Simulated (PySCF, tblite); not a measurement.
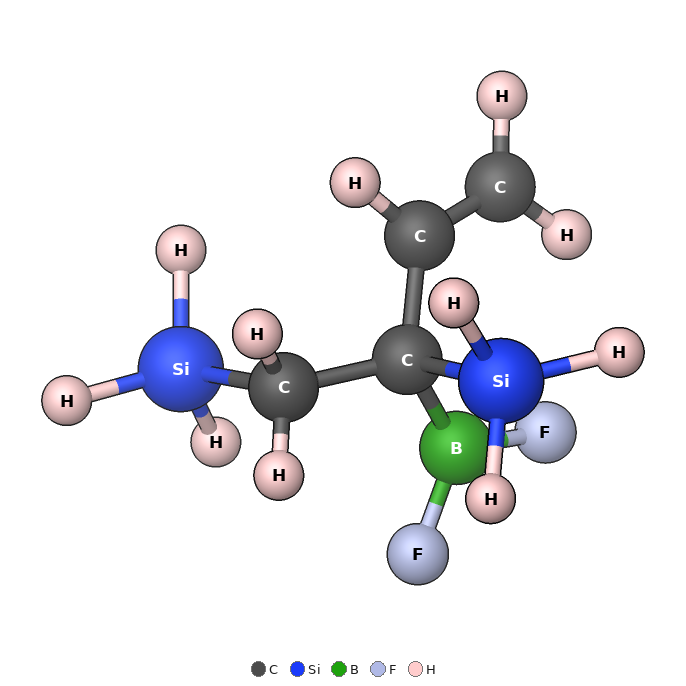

Rendered structure (ball-and-stick style). Every bond is drawn as one stick, whatever its order.

The geometry was computed by an optimisation with GFN2-xTB. A GFN2-xTB frequency run at this geometry shows a minimum.

What does the picture show?

Formula C₄H₁₁BF₂Si₂. SMILES: `C=C[C@@]([SiH3])(C[SiH3])B(F)F`. It has no ring. Among its groups: alkene, Si–H bond. Coordination: 2 C trigonal planar; 2 C tetrahedral; 2 Si tetrahedral; 1 B trigonal planar.

More results for the same structure follow; atom numbers are the same in all pictures, views and colours differ.

Geometry

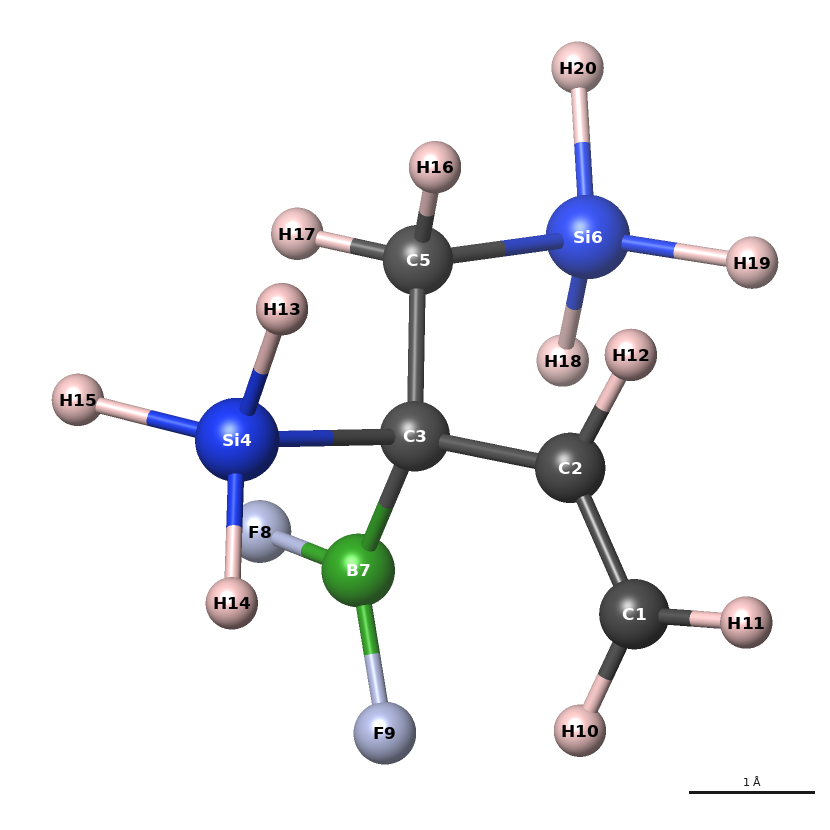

Numbered structure. A GFN2-xTB frequency run at this geometry shows a minimum.

List the bonds and their lengths. Leave out bonds to hydrogen.

```
  bond  length (Å)   order
 C1–C2       1.323  double
 C2–C3       1.497  single
C3–Si4       1.949  single
 C3–C5       1.540  single
 C3–B7       1.556  single
C5–Si6       1.905  single
 B7–F8       1.328  single
 B7–F9       1.324  single
```

Dipole moment

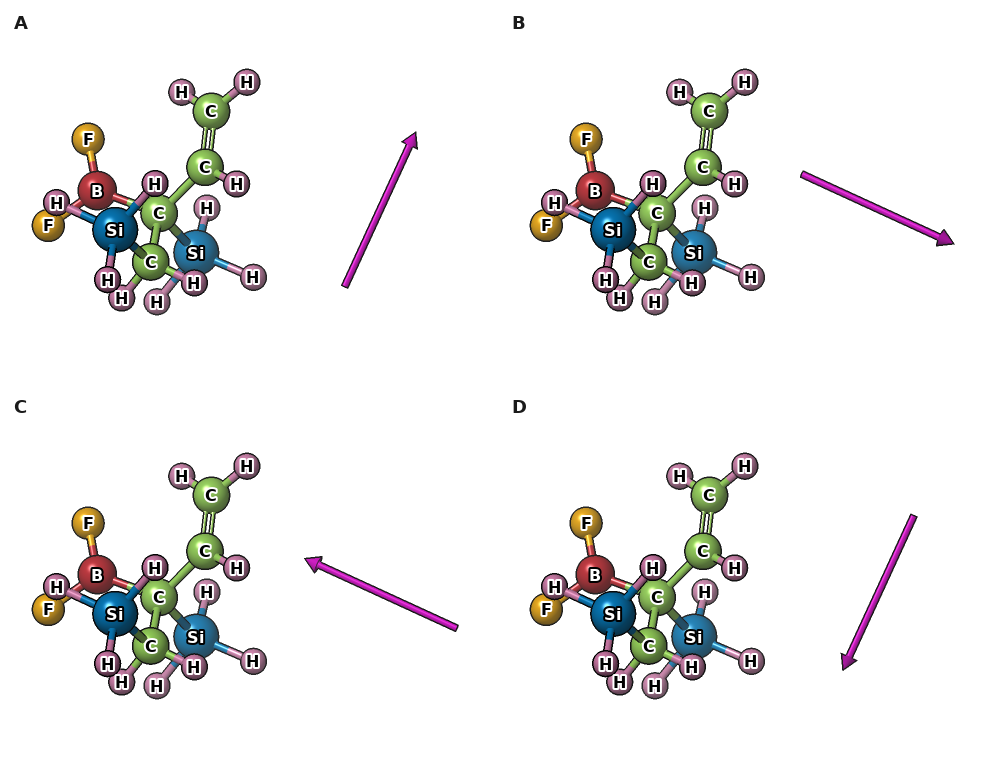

The same molecule four times, each with an arrow. A GFN2-xTB frequency run at this geometry shows a minimum. Method: PBE0/pcSseg-1, gas phase (PySCF 2.14.0).

**Which arrow points along the dipole moment, from the negative to the positive end?**

B. The dipole moment is 1.93 D.

NMR shielding

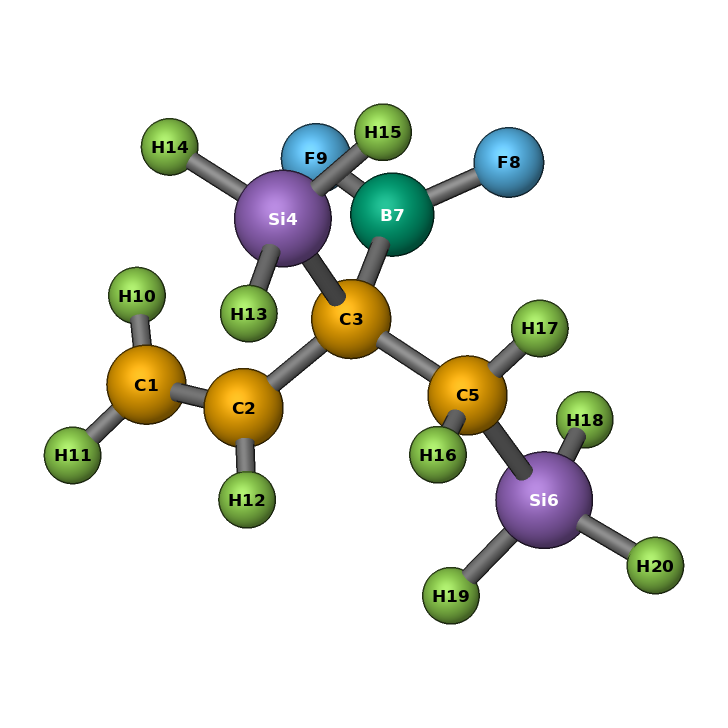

A GFN2-xTB frequency run at this geometry shows a minimum. Level of theory: GIAO PBE0/pcSseg-1 NMR shielding, non-relativistic, gas phase (PySCF 2.14.0). Principal shieldings σ11 ≤ σ22 ≤ σ33, span Ω = σ33 − σ11, skew κ = 3(σiso − σ22)/Ω.

**Which Si atom has the most anisotropic shielding?**

Si4, with a span of 131 ppm.

Give the shielding tensors of the Si atoms.

```csv
atom,σ11,σ22,σ33,σiso,Ω,κ
Si4,333.4,378.9,464.9,392.4,131.5,0.31
Si6,386.3,409.0,464.9,420.0,78.6,0.42
```

Shieldings and span in ppm.

Quadrupole coupling

A GFN2-xTB frequency run at this geometry shows a minimum. Electric field gradients from the ground-state density, PBE0/pcSseg-1 (PySCF 2.14.0), non-relativistic apart from any core potentials.

Give the largest field-gradient component, the quadrupole coupling constant and the asymmetry for 11B at B7 (Q = 40.59 mb), 2H at H10 (Q = 2.86 mb), 2H at H11 (Q = 2.86 mb), 2H at H12 (Q = 2.86 mb), 2H at H13 (Q = 2.86 mb).

```csv
atom,V_zz (a.u.),e²qQ/h (MHz),η
B7,0.354,3.38,0.71
H10,0.335,0.225,0.05
H11,0.338,0.227,0.05
H12,0.319,0.214,0.07
H13,0.163,0.110,0.02
```

The geometry is semi-empirical. Around B, Si such bond lengths and angles can be off by a tenth of an ångström or more and by several degrees, and values that hang on the shape move with them.

Wall-clock with 20 atoms in the input: PBE0/pcSseg-1 NMR shielding in PySCF, 49 s, on one thread of Arm Neoverse V1. The hosts were shared with other jobs.
